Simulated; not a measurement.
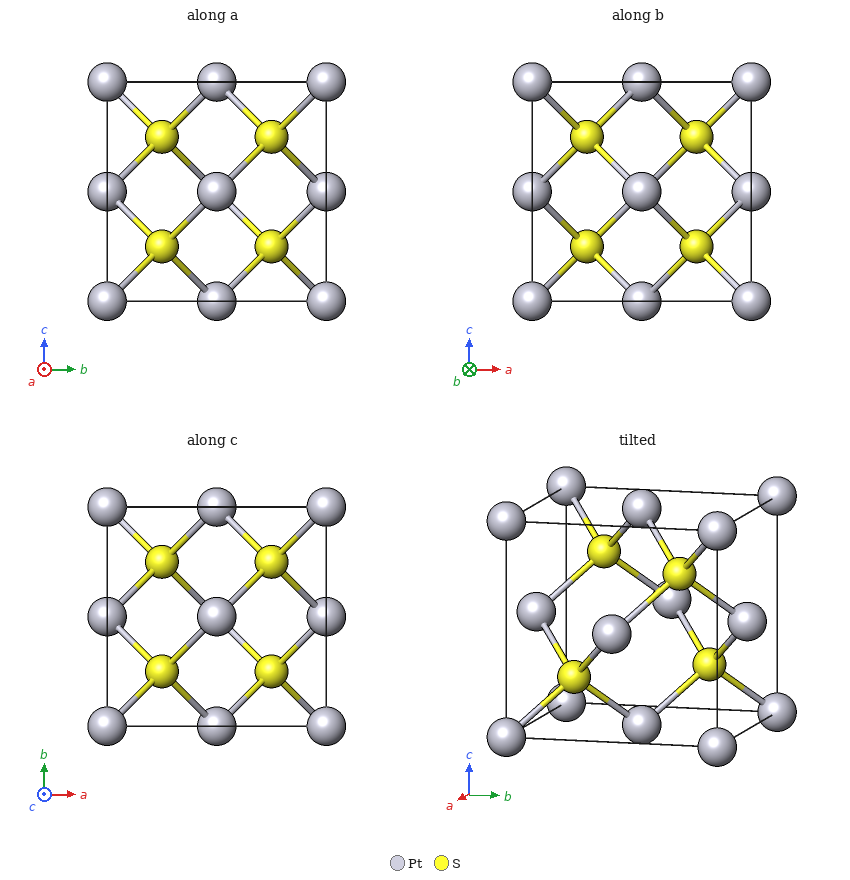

Ball-and-stick representation of a periodic structure, projected along the a axis, along the b axis, along the c axis and slightly off an axis. One conventional unit cell is framed, with atoms on its boundary repeated.

Lattice parameters: a = 5.415 Å, b = 5.415 Å, c = 5.415 Å, α = 90.00°, β = 90.00°, γ = 90.00°. Put a along x and b in the xy plane.

### Set out the cell and atoms as a POSCAR file.

```
Pt S
1.0
     5.415    0.000    0.000
     0.000    5.415    0.000
     0.000    0.000    5.415
Pt S
4 4
Direct
  0.0000 0.0000 0.0000
  0.0000 0.5000 0.5000
  0.5000 0.0000 0.5000
  0.5000 0.5000 0.0000
  0.2500 0.2500 0.7500
  0.2500 0.7500 0.2500
  0.7500 0.2500 0.2500
  0.7500 0.7500 0.7500
```

The model was built from a structure type filled with these elements by a generator (whether the compound takes this form wasn't checked). Earlier steps of the study may have refined or changed the cell and positions. It went into a calculation with the program.

Cost: the run behind this (2 atoms in its input) took 19 s of wall time on one thread (processor not recorded). The program was a development build.
